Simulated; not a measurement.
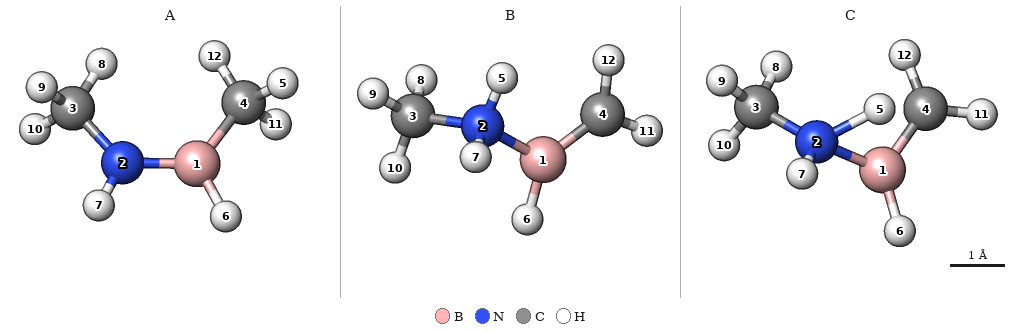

Three geometries of C₂H₈BN: a saddle point and the two minima that it joins, in shuffled order. Style: ball-and-stick. Shown at a tilt. Sticks join atoms that are closer than about 1.2 times the sum of their covalent radii (a little more with hydrogen).

Stationary points at PBE0-D4/def2-TZVP, single-point energies with CCSD(T)/CBS, wB97X-V, CCSD(T), PBE-QIDH (def2-TZVPP where no basis is named). The energies are electronic, without zero-point or thermal terms, and both ends are the minima reached downhill from the saddle, with any fragments still in contact. CCSD(T)/CBS stands for a frozen-core estimate: MP2 correlation extrapolated from def2-TZVPP and def2-QZVPP, CCSD(T) minus MP2 from the smaller set.

Q: Which frame is the transition state, what reaction does it lead through, and what barrier is to be expected?

A: Frame C is the saddle point. From A over the saddle to B, a bond forms: N2–H5 (3.33 → 1.33 → 1.02 Å). A bond breaks: C4–H5 (1.10 → 1.55 → 2.52 Å). The saddle has one imaginary mode, 1684i cm⁻¹. With CCSD(T)/CBS the barrier is 77.1 kcal/mol from A and 33.3 kcal/mol from B, and B lies 43.9 kcal/mol above A.

```tsv
level	barrier from A (kcal/mol)	barrier from B (kcal/mol)	B less A (kcal/mol)
CCSD(T)/CBS	77.1	33.3	43.9
wB97X-V	78.4	31.6	46.7
CCSD(T)	77.6	33.7	43.8
PBE-QIDH	77.4	31.4	46.0
```

Against CCSD(T)/CBS, PBE-QIDH comes closest on the barrier from A (+0.3 kcal/mol) and wB97X-V misses most (+1.2 kcal/mol).

Run times: 12 of the runs behind this (inputs of 12 atoms) needed 6.5 s to 3.5 min of wall time each (median 49 s), on 4 threads of Intel Xeon at 2.5 GHz. For example: wB97X-V/def2-TZVPP (3 runs), 8.5 to 9.5 s each; CCSD(T)/def2-TZVPP (3 runs), 89 to 92 s each; PBE0-D4/def2-TZVP vibrational analysis (3 runs), 3.3 to 3.5 min each. This isn't a like-for-like benchmark. The hosts were shared, so the times are rough. The program was a development build.
